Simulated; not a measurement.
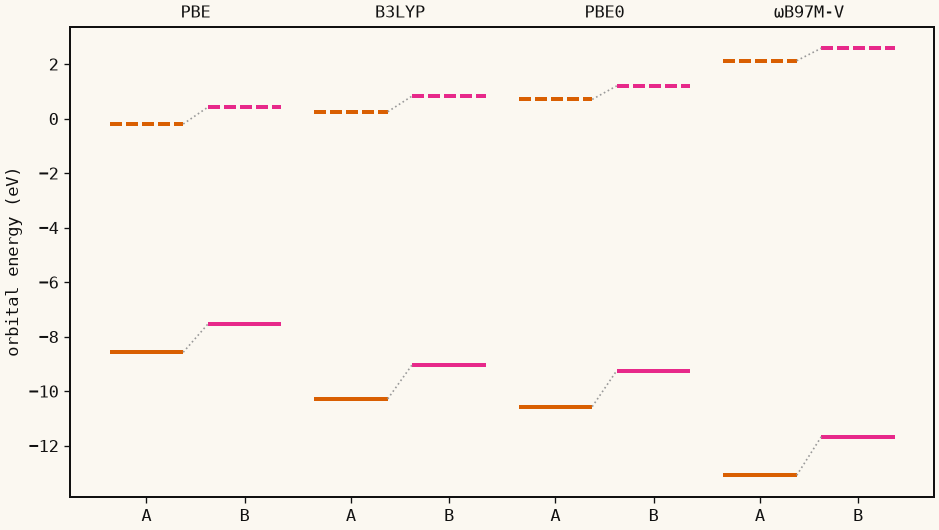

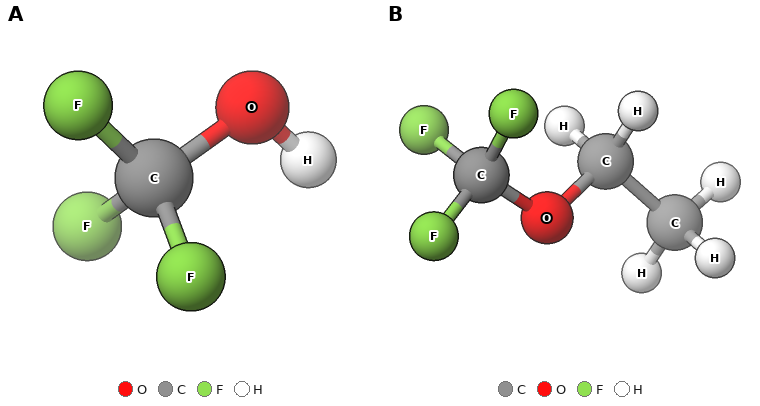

One change: A, CHF₃O (SMILES OC(F)(F)F), becomes B, C₃H₅F₃O (SMILES CCOC(F)(F)F). H on O is replaced by C₂H₅. HOMO (solid) and LUMO (dashed) computed in def2-TZVPP at PBE0-D4/def2-TZVP geometries, both minima by their frequencies, gas phase. Empty levels above zero depend strongly on the basis.

What does the change do to HOMO and LUMO?

PBE: the HOMO rises by 1.03 eV, the LUMO rises by 0.62 eV, and the separation goes from 8.37 to 7.96 eV. B3LYP: the HOMO rises by 1.26 eV, the LUMO rises by 0.58 eV, and the separation goes from 10.54 to 9.86 eV. PBE0: the HOMO rises by 1.32 eV, the LUMO rises by 0.50 eV, and the separation goes from 11.27 to 10.45 eV. ωB97M-V: the HOMO rises by 1.41 eV, the LUMO rises by 0.46 eV, and the separation goes from 15.21 to 14.26 eV.

Do the functionals agree on the effect?

They agree on the direction for both levels; the HOMO shift lies between 1.03 and 1.41 eV and the LUMO shift between 0.46 and 0.62 eV, while the separations themselves differ by up to 6.8 eV between functionals.

Note: one conformer of each flexible molecule.
